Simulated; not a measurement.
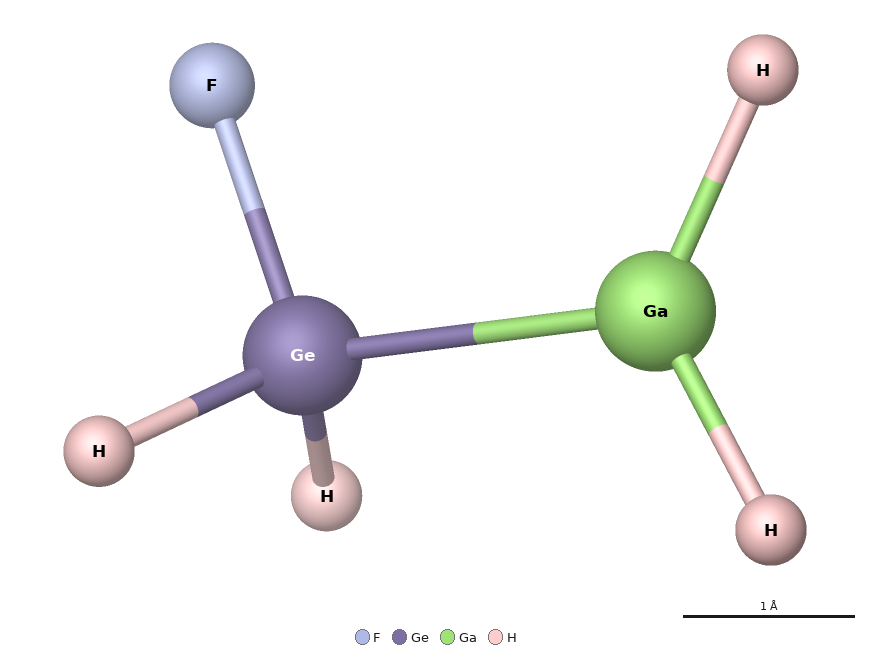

The structure as it stands in the input.

Input file:

```yaml
crystal:
  periodic: [false, false, false]
  atoms:
    - {symbol: F, position_ang: [-2.240267, 0.155660, 0.094216]}
    - {symbol: Ge, position_ang: [-0.707994, -0.172951, -0.696328]}
    - {symbol: Ga, position_ang: [1.103717, 0.216291, 0.911511]}
    - {symbol: H, position_ang: [-0.831168, -1.628739, -1.196209]}
    - {symbol: H, position_ang: [-0.695766, 0.759832, -1.926793]}
    - {symbol: H, position_ang: [0.787145, 0.686009, 2.371068]}
    - {symbol: H, position_ang: [2.584334, -0.016102, 0.442526]}
basis:
  gaussian: {orbitals: "6-31G*"}
hamiltonian: {xc: {name: BLYP}, dispersion: d3bj}
md: {timestep: 1 fs, n_steps: 20, ensemble: nvt_langevin, temperature: 1500, initial_velocities: maxwell_boltzmann, friction: 0.01, seed: 668}
```

It was started with:

```sh
dft run in.yaml --threads 2 --pin off --events-out ev --progress --plain --max-ram 31744MiB --backend cpu
```

Output (its end):

```
mean field -111665.67511111 eV, -4103.6378706202 hartree, gradient 7.2e-5 eV, S^2 0.000000; 1 other end points of the search recorded, 0 dependent functions left out
the calculation of the forces begins
reference -111665.67549046 eV, -4103.6378845610 hartree; 38, 38 occupied and 55, 55 virtual orbitals, 1063 factors
md step    20: t =    20.00 fs  T =  1278.7 K  F+E_penalty+E_count = -111665.91162547 eV  E_kin = 1.156976 eV  (28 SCF iters, 3 dispersion substeps)
Total energy: -111665.91200482 eV, -4103.6465763035 hartree
Atom 0 at    -2.277330     0.250835     0.239274 Å, force     0.942931    -0.384423    -0.368915 eV/Å
Atom 1 at    -0.752786    -0.238354    -0.704627 Å, force    -1.480542     1.407341     1.398435 eV/Å
Atom 2 at     1.205669     0.288761     0.896423 Å, force    -0.832424    -0.504507    -1.531143 eV/Å
Atom 3 at    -1.336369    -1.292251    -1.611029 Å, force     0.019915    -1.462166    -0.227473 eV/Å
Atom 4 at    -0.874296     0.786819    -1.871359 Å, force     0.556280     0.712166    -0.169099 eV/Å
Atom 5 at     0.866206     1.172904     2.090181 Å, force     0.059020     0.241993     0.629755 eV/Å
Atom 6 at     2.407202    -0.144986     0.016275 Å, force     0.734822    -0.010404     0.268439 eV/Å
Dipole moment:     0.794790    -0.108963     0.161739 e Å
```

The calculation finished and met its thresholds.

Timing: the calculation behind this (7 atoms in its input) took 23 s of wall time on 2 threads of AMD EPYC 7R13. The host was shared, and the program was a development build.
